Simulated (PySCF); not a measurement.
Excited-state calculation, with input and output: C₃H₁₀AlFS

- system: C₃H₁₀AlFS
- method: TDA PBE0/def2-SVPD, vertical, gas phase, core orbitals frozen in the response (PySCF 2.14.0)

The run did not end well. The geometry comes from this level: GFN2-xTB.

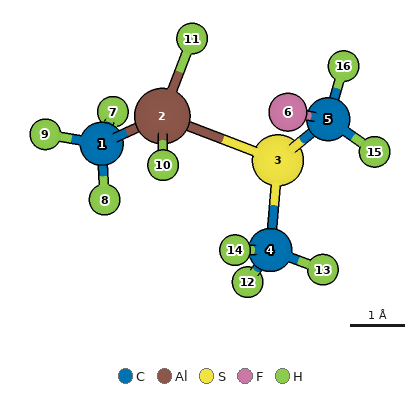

The structure as given in the input (ball-and-stick view, seen at a tilt; atoms are numbered from 1 in the order of the input). Sticks mark near contacts. Bond lengths as drawn: Al–C 1.99 Å, Al–H 1.56 Å, Al–S 2.57 Å, C–F 1.36 Å, C–H 1.09 to 1.10 Å and C–S 1.81 Å.

Input
```
{"job": {"kind": "uv", "xc": "PBE0", "basis": "def2-SVPD", "nstates": 1, "ntriplets": 0, "tda": true, "max_iter": 2, "scf": {"max_cycle": 91}}, "charge": 0, "multiplicity": 1}
C      2.546228     0.096339    -0.375664
Al     0.821636     1.078630    -0.570373
S     -0.431663    -0.441565     1.074563
C     -0.948421    -1.632551    -0.187800
C     -1.836301     0.695411     1.028736
F     -1.846687     1.409915    -0.128147
H      2.981355     0.208135     0.626930
H      2.524826    -0.983392    -0.574029
H      3.294746     0.503333    -1.065489
H     -0.054145     0.812214    -1.837637
H      0.538900     2.338208     0.311573
H     -0.244121    -2.456616    -0.141856
H     -1.948181    -1.986588     0.043285
H     -0.910529    -1.162198    -1.169549
H     -2.774559     0.137600     1.092113
H     -1.720684     1.392067     1.861932
```

The first line tells a small driver script what to run in PySCF; the rest is the geometry in Å.

Machine: 1 CPU thread, shared host.

Launched with:
```bash
OMP_NUM_THREADS=1 python <driver script> task.json out
```

Output
```
final grid: 122584 points
cycle   1  E = -859.8610233855  dE =  2.280e-01  |g| = 5.506e-01  |ddm| = 4.479e+00
cycle   2  E = -859.8124429946  dE =  4.858e-02  |g| = 7.547e-01  |ddm| = 1.509e+00
cycle   3  E = -859.9329816117  dE = -1.205e-01  |g| = 7.384e-02  |ddm| = 8.256e-01
cycle   4  E = -859.9338102947  dE = -8.287e-04  |g| = 3.256e-02  |ddm| = 1.006e-01
cycle   5  E = -859.9340456497  dE = -2.354e-04  |g| = 5.825e-03  |ddm| = 3.862e-02
cycle   6  E = -859.9340549864  dE = -9.337e-06  |g| = 1.380e-03  |ddm| = 1.167e-02
cycle   7  E = -859.9340555133  dE = -5.268e-07  |g| = 4.392e-04  |ddm| = 3.281e-03
cycle   8  E = -859.9340555615  dE = -4.822e-08  |g| = 9.624e-05  |ddm| = 6.951e-04
cycle   9  E = -859.9340555641  dE = -2.584e-09  |g| = 1.545e-05  |ddm| = 1.654e-04
cycle  10  E = -859.9340555641  dE = -6.298e-11  |g| = 6.436e-06  |ddm| = 4.115e-05
converged SCF energy = -859.9340555641

Static polarisability (au): isotropic 90.565, principal 80.996 91.430 99.270

Singlet excitations
state   eV       nm        f      main configurations
  1   5.9430    208.6   0.00343   H->L 0.92
```

Outcome

```json
{"quantity": "outcome", "value": "not converged"}
{"quantity": "total energy", "value": "−859.934056 hartree"}
{"quantity": "HOMO", "value": "−7.22 eV"}
{"quantity": "LUMO", "value": "−0.17 eV"}
{"quantity": "dipole moment", "value": "4.33 D"}
{"quantity": "mean polarisability", "value": "90.57 a.u."}
{"quantity": "lowest excitation", "value": "5.94 eV"}
{"quantity": "wall time", "value": "18 s"}
{"quantity": "peak memory", "value": "0.82 GiB"}
```

Diagnosis

Some settings of this run were drawn to be unusual or wrong. The run did not converge. At least one of its steps failed, so the values that rest on that step are not results. Checks after the run noted: response equations did not converge.

Hardware used: one thread of AMD EPYC 7B13. The machine was shared with other jobs.
